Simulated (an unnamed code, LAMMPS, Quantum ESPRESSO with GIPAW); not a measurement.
# 29Si and 27Al NMR of a model of lanthanum aluminosilicate glass, part 3 of 3

LAMMPS, the unnamed code and Quantum ESPRESSO with GIPAW; PBE.

So far. Step 1 (Making the glass): After the quench: divalent ions replaced, three for two, by La3. Step 3 (Electric field gradients): The largest coupling is 102.4 MHz, on La9 (La[6]).

## 5. GIPAW: job nmr

Level of this step: DFT, PBE, plane-wave PAW (pslibrary 1.0.0 recipes), scalar-relativistic, GIPAW shieldings (Quantum ESPRESSO with GIPAW).

Linear response to a magnetic field of long wavelength gives the induced current, and from it the shielding tensor of every atom at once.

nmr.in

```
&inputgipaw
  job = 'nmr'
  prefix = 'x'
  tmp_dir = './tmp/'
  restart_mode = 'from_scratch'
  verbosity = 'low'
  q_gipaw = 0.01
  spline_ps = .true.
  conv_threshold = 1.0d-12
  use_nmr_macroscopic_shape = .false.
  pawproj(1) = .true.
  pawproj(2) = .true.
  pawproj(3) = .true.
  pawproj(4) = .true.
  pawproj(5) = .true.
/
```

On the command line:

```
$ mpirun -np 4 gipaw.x -in nmr.in > nmr.out
```

Log:

```text
[banner, memory and clock lines left out]
[a note of our patched build left out]

     Parallelizing q-star over 1 images

     IMPORTANT: XC functional enforced from input :
     Exchange-correlation= PBE
                           (   1   4   3   4   0   0   0)
     Any further DFT definition will be discarded
     Please, verify this is what you really want

     Check: negative core charge=   -0.000001
[...]
projs nearly linearly dependent: l=0  n1,n2= 1, 2  s=  0.99388550
[...]
projs nearly linearly dependent: l=0  n1,n2= 1, 2  s=  0.99170024
[...]
alpha_pv=     75.7640 eV

     spline_ps is .false., expect some extrapolation errors

     q-space interpolation up to    90.00 Rydberg

     GIPAW job: nmr
     NMR macroscopic correction: no
[...]
Computing the magnetic susceptibility     isolve=0    ethr=  0.1000E-11
     Starting from scratch
     k-point #    1 of     1      pool #  1

     End of magnetic susceptibility calculation

     f-sum rule (1st term):
          -222.9748          0.1257          0.1557
             0.1244       -223.0795          0.1251
             0.1595          0.1294       -223.0282

     f-sum rule (2nd term):
            -3.8735          0.0079         -0.0095
             0.0076         -3.8852         -0.0181
            -0.0105         -0.0178         -3.8744

     f-sum rule (should be  -226.9448):
          -226.8484          0.1336          0.1462
             0.1320       -226.9647          0.1071
             0.1490          0.1116       -226.9026

[... susceptibilities left out ...]
     Contributions to the NMR chemical shifts: -------------------------------

     Macroscopic shape contribution in ppm:                    0.00
             0.0000          0.0000          0.0000
             0.0000          0.0000          0.0000
             0.0000          0.0000          0.0000

     Core contribution in ppm:

     Atom  1  Si  pos: (  0.494916  0.404552  0.063897)  core sigma:         837.79
     Atom  2  Si  pos: (  0.164260  0.918301  0.908983)  core sigma:         837.79
     Atom  3  Si  pos: (  0.865789  0.955294  0.379119)  core sigma:         837.79
     Atom  4  Si  pos: (  0.210167  0.393777  0.548341)  core sigma:         837.79
     Atom  5  Si  pos: (  0.341271  0.037524  0.565406)  core sigma:         837.79
     Atom  6  La  pos: (  0.596761  0.042039  0.016694)  core sigma:        6275.62
     Atom  7  La  pos: (  0.217850  0.719062  0.302300)  core sigma:        6275.62
     Atom  8  La  pos: (  0.674728  0.619982  0.338509)  core sigma:        6275.62
     Atom  9  La  pos: (  0.887864  0.574449 -0.068672)  core sigma:        6275.62
     Atom 10  Al  pos: (  0.531907  0.523473  0.649757)  core sigma:         766.76
     Atom 11  Al  pos: (  0.984617  0.353709  0.216680)  core sigma:         766.76
     Atom 12  Al  pos: (  0.122184  0.316084  0.872099)  core sigma:         766.76
     Atom 13  Al  pos: (  0.668359  0.883800  0.681430)  core sigma:         766.76
     Atom 14  Ca  pos: (  0.613812  0.196888  0.407958)  core sigma:        1265.05
     Atom 15  O   pos: (  0.458739  0.551867  0.177145)  core sigma:         271.07
     Atom 16  O   pos: (  0.343844  0.526747  0.570512)  core sigma:         271.07
     Atom 17  O   pos: (  0.312528  0.921625  1.028802)  core sigma:         271.07
     Atom 18  O   pos: (  0.641971  0.417838  0.516024)  core sigma:         271.07
     Atom 19  O   pos: (  0.067477  0.768560  0.971675)  core sigma:         271.07
[...]
Atom 37  O   pos: (  0.913984  0.178526  0.284346)  core sigma:         271.07

     Bare contribution in ppm:

     Atom  1  Si  pos: (  0.494916  0.404552  0.063897)  bare sigma:         -26.47
[...]
Atom  2  Si  pos: (  0.164260  0.918301  0.908983)  bare sigma:         -26.16
[...]
Atom 13  Al  pos: (  0.668359  0.883800  0.681430)  Total sigma:         483.09
[...]
Al     13    anisotropy:    -36.11    eta:    0.5437
[...]
Atom 14  Ca  pos: (  0.613812  0.196888  0.407958)  Total sigma:        1059.49
[...]
Ca     14    anisotropy:   -109.42    eta:    0.4073
[...]
Atom 15  O   pos: (  0.458739  0.551867  0.177145)  Total sigma:           5.03
[...]
O      15    anisotropy:    172.96    eta:    0.4738
[...]
Atom 16  O   pos: (  0.343844  0.526747  0.570512)  Total sigma:         188.09
[...]
O      16    anisotropy:    -38.49    eta:    0.8221
[...]
Atom 17  O   pos: (  0.312528  0.921625  1.028802)  Total sigma:         -55.37
[...]
O      17    anisotropy:    314.48    eta:    0.3431
[...]
Atom 18  O   pos: (  0.641971  0.417838  0.516024)  Total sigma:         -93.19
[...]
O      18    anisotropy:    280.88    eta:    0.3950
[...]
Atom 19  O   pos: (  0.067477  0.768560  0.971675)  Total sigma:         -23.58
[...]
O      19    anisotropy:    231.82    eta:    0.4978
[...]
Atom 20  O   pos: (  0.516630  0.059895  0.646032)  Total sigma:         141.30
[...]
O      20    anisotropy:    -63.92    eta:    0.6776
[...]
Atom 21  O   pos: (  0.086927  0.399928  0.688682)  Total sigma:         204.18
[...]
O      21    anisotropy:     71.86    eta:    0.2186
[...]
Atom 22  O   pos: (  0.290534  0.219521  0.535549)  Total sigma:         186.51
[...]
O      22    anisotropy:     90.77    eta:    0.3028
[...]
Atom 23  O   pos: (  0.077504  0.121360  0.876058)  Total sigma:         206.94
[...]
O      23    anisotropy:     60.53    eta:    0.6567
[...]
Atom 24  O   pos: (  0.594523  0.275144  0.161306)  Total sigma:         -25.83
[...]
O      24    anisotropy:    205.54    eta:    0.7475
[...]
Atom 25  O   pos: ( -0.006153  0.832709  0.397319)  Total sigma:          39.21
[...]
O      25    anisotropy:    323.80    eta:    0.2577
[...]
Atom 26  O   pos: (  0.036313  0.367965  0.060293)  Total sigma:          84.42
[...]
O      26    anisotropy:    211.36    eta:    0.6255
[...]
Atom 27  O   pos: (  0.567192  0.496073  0.850436)  Total sigma:         147.38
[...]
O      27    anisotropy:     74.56    eta:    0.6610
[...]
Atom 28  O   pos: (  0.716122  0.860082  0.876002)  Total sigma:        -166.61
[...]
O      28    anisotropy:    538.61    eta:    0.4836
[...]
Atom 29  O   pos: (  0.859609  0.516482  0.193851)  Total sigma:        -180.04
[...]
O      29    anisotropy:    398.93    eta:    0.2791
[...]
Atom 30  O   pos: (  0.354647  0.903844  0.444837)  Total sigma:          42.34
[...]
O      30    anisotropy:    278.33    eta:    0.4626
[...]
Atom 31  O   pos: (  0.222794  0.895068  0.728021)  Total sigma:         184.10
[...]
O      31    anisotropy:     70.01    eta:    0.3673
[...]
Atom 32  O   pos: (  0.636293  0.697869  0.612750)  Total sigma:          94.99
[...]
O      32    anisotropy:   -131.61    eta:    0.7942
[...]
Atom 33  O   pos: (  0.132043  0.439541  0.380968)  Total sigma:         158.65
[...]
O      33    anisotropy:     66.75    eta:    0.0254
[...]
Atom 34  O   pos: (  0.797629  0.976914  0.557068)  Total sigma:         169.94
[...]
O      34    anisotropy:     31.01    eta:    0.6069
[...]
Atom 35  O   pos: (  0.315979  0.347817  0.923821)  Total sigma:         191.70
[...]
O      35    anisotropy:     50.57    eta:    0.0554
[...]
Atom 36  O   pos: (  0.702765  0.904473  0.286006)  Total sigma:         -60.08
[...]
O      36    anisotropy:    222.32    eta:    0.6823
[...]
Atom 37  O   pos: (  0.913984  0.178526  0.284346)  Total sigma:         211.03
[...]
O      37    anisotropy:     74.20    eta:    0.4640
[...]
```

This build of gipaw.x prints that it isn't audited and that its numbers are no references by themselves.

The f-sum rule, a check on cutoff and mesh, is missed by at most 0.096 electrons on its diagonal, or 0.003 an atom. Its off-diagonal terms don't vanish on a single k-point.

## 6. Sites, surroundings and shifts

To read the numbers as a spectroscopist would, each atom is sorted by its first and second neighbours.

Reference lines, from the same functional and files: 29Si: δ = (307.6 − σ) / 1.246, zero at TMS, fitted to 11 measured sites in Al2Si2O5(OH)4, Al2SiO5, BaSiO3, Li2Si2O5, LiAlSi2O6, Mg3Si4O10(OH)2, Na2Si2O5, SiO2 and SrLi2SiO4 and others, with a scatter of 1.4 ppm (standard error over the points kept); 27Al: δ = (560.1 − σ) / 0.902, zero at aqueous Al3+, fitted to 7 measured sites in Al2O3, Al2PO4(OH)3, Al2SiO5, AlOOH, AlPO4 and Na2Al2B2O7, with a scatter of 4.0 ppm (standard error over the points kept). Those crystals were relaxed in atoms and cell by the unnamed code on the PAW set used for this model (soft_1). The σ that goes into the lines is σ_iso plus the shape term of a spherical sample, 6.0 ppm here. No line is used for 43Ca: fewer than four measured compounds were at hand. The silicon line rests on four-coordinate oxides alone. Of the shifts, some of 27Al (fitted from 12.6 to 70.3 ppm) lie beyond the fitted range, where the error can exceed the scatter.

The shieldings hold no macroscopic shape term. Neighbours count within bond cut-offs, each next neighbour once, also across a shared edge; Qn counts bridges to any network cation, and angles are those at anions between two network cations; modifiers count anions within a fixed reach (Li 2.6, Na and Ca 3.0, Sr 3.2, Ba 3.4, K 3.45 Å to O), and bonds to H stay out of an anion's mean; (×n) marks like atoms. Qn is a tetrahedron with n bridging anions; a number in brackets is a coordination number. C_Q is for 27Al, 17O, 43Ca and 139La.

```tsv
atom	surroundings	further	mean bond (Å)	bridge angle (°)	σ_iso (ppm)	span (ppm)	δ_iso (ppm)	C_Q (MHz)	η_Q
Si1	Q2	next 2 Al	1.652	144	407.1	41.3	-84.7	-	-
Si2	Q2	next 1 Al, 1 Si	1.639	135	416.9	78.0	-92.6	-	-
Si3	Q2	next 2 Al	1.648	154	420.5	87.7	-95.5	-	-
Si4	Q4	next 3 Al, 1 Si	1.646	139	412.7	72.3	-89.2	-	-
Si5	Q3	next 1 Al, 2 Si	1.646	143	423.9	79.5	-98.2	-	-
La6	La[5]	-	2.418	-	3887	898	-	-88.5	1.00
La7	La[7]	-	2.605	-	4136	312	-	41.8	0.66
La8	La[5]	-	2.401	-	3642	353	-	79.6	0.15
La9	La[6]	-	2.519	-	4057	787	-	102.4	0.73
Al10	Al[4]	next 1 Al, 2 Si	1.776	137	486.7	49.4	74.6	7.52	0.61
Al11	Al[4]	next 1 Al, 2 Si	1.769	149	504.8	51.0	54.5	6.88	0.87
Al12	Al[4]	next 1 Al, 3 Si	1.753	138	493.8	24.5	66.8	3.03	0.73
Al13	Al[4]	next 1 Al, 2 Si	1.762	137	483.1	42.7	78.6	6.92	0.83
Ca14	Ca[6]	-	2.482	-	1059	124	-	-5.48	0.06
O15	non-bridging Si-O	near 2 La	1.642	-	5.0	-	-	-3.73	0.45
O16	bridging Al-O-Si	near 1 La	1.708	133	188.1	-	-	-3.95	0.90
O17	non-bridging Si-O	near 2 La	1.654	-	-55.4	-	-	-2.89	0.88
O18	non-bridging Al-O	near 1 Ca, 1 La	1.760	-	-93.2	-	-	-1.55	0.68
O19	non-bridging Si-O	near 2 La	1.639	-	-23.6	-	-	-2.97	0.70
O20	bridging Al-O-Si	near 1 Ca, 1 La	1.745	128	141.3	-	-	-3.53	0.29
O21	bridging Al-O-Si	-	1.698	123	204.2	-	-	-3.89	0.72
O22	bridging Si-O-Si	-	1.664	164	186.5	-	-	-6.46	0.19
O23	bridging Al-O-Si	-	1.667	135	206.9	-	-	-3.91	0.44
O24	non-bridging Si-O	near 1 Ca, 1 La	1.649	-	-25.8	-	-	-2.93	0.34
O25	non-bridging Si-O	near 1 La	1.611	-	39.2	-	-	-3.22	0.46
O26	bridging Al-O-Al	near 1 La	1.749	139	84.4	-	-	-1.83	0.63
O27	bridging Al-O-Si	near 1 La	1.736	134	147.4	-	-	-3.90	0.48
O28	non-bridging Al-O	near 2 La	1.750	-	-166.6	-	-	-1.63	0.69
O29	non-bridging Al-O	near 2 La	1.791	-	-180.0	-	-	-1.66	0.03
O30	non-bridging Si-O	near 1 La	1.611	-	42.3	-	-	-3.23	0.41
O31	bridging Si-O-Si	-	1.646	136	184.1	-	-	-5.67	0.39
O32	bridging Al-O-Al	near 2 La	1.767	143	95.0	-	-	-1.80	0.39
O33	bridging Al-O-Si	near 1 La	1.721	137	158.6	-	-	-3.98	0.59
O34	bridging Al-O-Si	near 1 Ca	1.708	138	169.9	-	-	-4.19	0.31
O35	bridging Al-O-Si	-	1.695	154	191.7	-	-	-4.25	0.54
O36	non-bridging Si-O	near 1 Ca, 2 La	1.687	-	-60.1	-	-	-3.02	0.38
O37	bridging Al-O-Si	near 1 Ca	1.686	170	211.0	-	-	-4.94	0.34
```

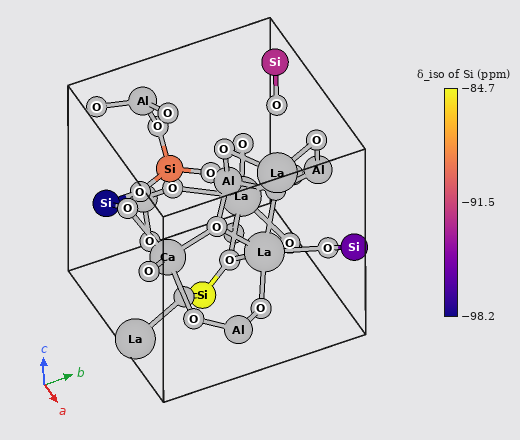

The Si atoms coloured by δ_iso. Some periodic images of atoms are drawn too.

Gathered by surroundings (P_Q = |C_Q| (1 + η²/3)^½):

```tsv
nucleus	surroundings	atoms	scale	mean (ppm)	range (ppm)	mean P_Q (MHz)
29Si	Q4	1	δ_iso	-89.2	-	-
29Si	Q2	3	δ_iso	-90.9	-95.5 to -84.7	-
29Si	Q3	1	δ_iso	-98.2	-	-
27Al	Al[4]	4	δ_iso	68.6	54.5 to 78.6	6.66
17O	non-bridging Al-O	3	σ_iso	-146.6	-180.0 to -93.2	1.69
17O	non-bridging Si-O	7	σ_iso	-11.2	-60.1 to 42.3	3.29
17O	bridging Al-O-Al	2	σ_iso	89.7	84.4 to 95.0	1.90
17O	bridging Al-O-Si	9	σ_iso	179.9	141.3 to 211.0	4.25
17O	bridging Si-O-Si	2	σ_iso	185.3	184.1 to 186.5	6.16
43Ca	Ca[6]	1	σ_iso	1059	-	5.48
139La	La[5]	2	σ_iso	3764	3642 to 3887	91.01
139La	La[6]	1	σ_iso	4057	-	111.23
139La	La[7]	1	σ_iso	4136	-	44.74
```

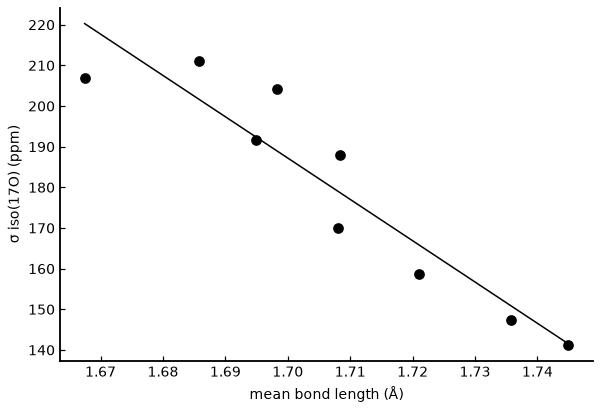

σ_iso of the bridging Al-O-Si sites against their mean bond length, with a straight-line fit.

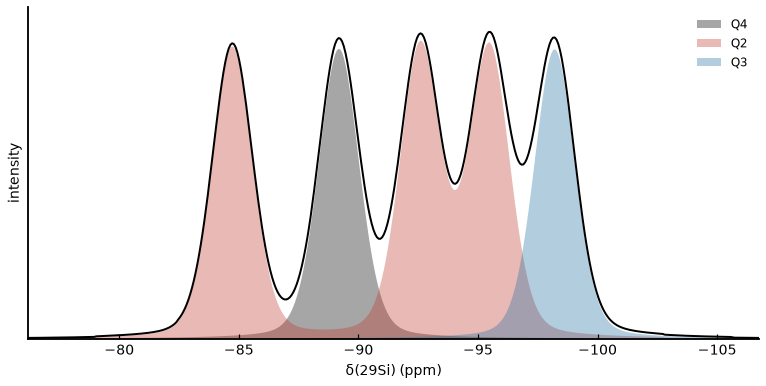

Simulated spectrum: 29Si MAS at 12.5 kHz, 9.4 T (79.6 MHz), lines broadened by 2 ppm; rigid lattice, with dipolar and J couplings left out. Well-separated maxima, weaker and overlapping ones left out (ppm: height): -84.7: 0.96, -89.2: 0.98, -92.6: 1.00, -95.5: 1.00, -98.2: 0.98.

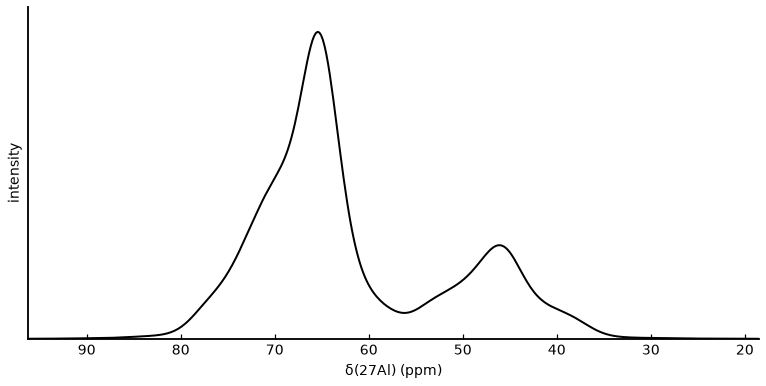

Simulated spectrum: 27Al fast MAS, 18.8 T (208.7 MHz), central transition to second order, lines broadened by 4 ppm; rigid lattice, with dipolar and J couplings and satellite transitions left out. Well-separated maxima, weaker and overlapping ones left out (ppm: height): 65.4: 1.00, 46.1: 0.30.

## 7. Outcome

```json
{"non-bridging anions per network cation": "1.11", "29Si in Q4": "1 atom, mean δ_iso -89.2 ppm", "29Si in Q2": "3 atoms, mean δ_iso -90.9 ppm", "29Si in Q3": "1 atom, mean δ_iso -98.2 ppm", "27Al, Al with 4 neighbours": "4 atoms, mean δ_iso 68.6 ppm, mean P_Q 6.66 MHz", "17O, non-bridging Al-O": "3 atoms, mean σ_iso -146.6 ppm, mean P_Q 1.69 MHz", "17O, non-bridging Si-O": "7 atoms, mean σ_iso -11.2 ppm, mean P_Q 3.29 MHz", "17O, bridging Al-O-Al": "2 atoms, mean σ_iso 89.7 ppm, mean P_Q 1.90 MHz", "17O, bridging Al-O-Si": "9 atoms, mean σ_iso 179.9 ppm, mean P_Q 4.25 MHz", "17O, bridging Si-O-Si": "2 atoms, mean σ_iso 185.3 ppm, mean P_Q 6.16 MHz", "43Ca, Ca with 6 neighbours": "1 atom, mean σ_iso 1059 ppm, mean P_Q 5.48 MHz", "139La, La with 5 neighbours": "2 atoms, mean σ_iso 3764 ppm, mean P_Q 91.01 MHz", "139La, La with 6 neighbours": "1 atom, mean σ_iso 4057 ppm, mean P_Q 111.23 MHz", "139La, La with 7 neighbours": "1 atom, mean σ_iso 4136 ppm, mean P_Q 44.74 MHz"}
```

**Reading.** The 37 atoms fall into 13 classes of surroundings; 29Si covers δ_iso -98.2 to -84.7 ppm over Q4, Q2 and Q3. The mean 29Si shift doesn't fall clearly at every step from Q2 to Q4 here (-7.3 and +9.0 ppm per bridge), as the usual order would have it; the next neighbours differ from site to site, which moves the shift too. Non-bridging oxygens have smaller couplings than bridging ones (mean P_Q 2.8 against 4.2 MHz), as their bonds to the modifiers are more ionic. Al-O-Si bridges have a mean P_Q of 4.3 MHz and Si-O-Si bridges 6.2 MHz, the drop that parts them in ¹⁷O MQMAS. Over the 9 sites of class bridging Al-O-Si, σ_iso falls with the mean bond length, by 10 ppm for each 0.01 Å (correlation -0.93). The cell grew by 9.3 % in volume. A cell this small, quenched at 20 K/ps, samples local units but gives no reliable shares of them. Strain and the lack of motion tend to raise the couplings of tetrahedral and modifier sites above measured ones. The swapped cations sit on sites inherited from the quenched model, so the network has not adjusted to them beyond a local relaxation. Non-bridging oxygen on aluminium is rare in real glasses unless modifiers are in large excess, and a fast quench makes more of it. In tests on four oxide crystals this set-up gave field gradients 4 to 9 % above those of a second PAW code at oxygen, and 6 % below at Al in corundum. Spin-orbit coupling is missing, which matters for the heavy atoms and their light neighbours. Semilocal functionals place the empty d states (for La the 4f) of Ca and La too low, which deshields neighbouring O and F too much. The response used a single k-point, (¼, ¼, ¼). In tests on three oxide cells of about 25 atoms that left errors of 1 to 3.5 ppm on Si and Al, under 1 ppm on B, Li and H and 5 to 12 ppm on O (r.m.s., against a shifted 2×2×2 mesh); other nuclei were not tested. Spans missed by up to 10 ppm on Si and Al and by tens of ppm on O, so none are given for anions.

[Banner, clock, file and message-heading lines were taken out of the pw.x and gipaw.x logs.]

[Logs are printed without paths, hosts, clocks, repeated set-up lines and the standing remarks that a program may print on its own settings, such as how far it seeks lower states.]

[Hosts, paths, dates, database ids (printed as entryN), source tags and the programs' standing remarks are cut or masked in the printed files.]

[Where a shifted k mesh is named, it is that of the shielding runs; field gradients and relaxations by the unnamed code can have run on the unshifted mesh.]

[This study's Quantum ESPRESSO runs used a patched development version (8.0dev).]
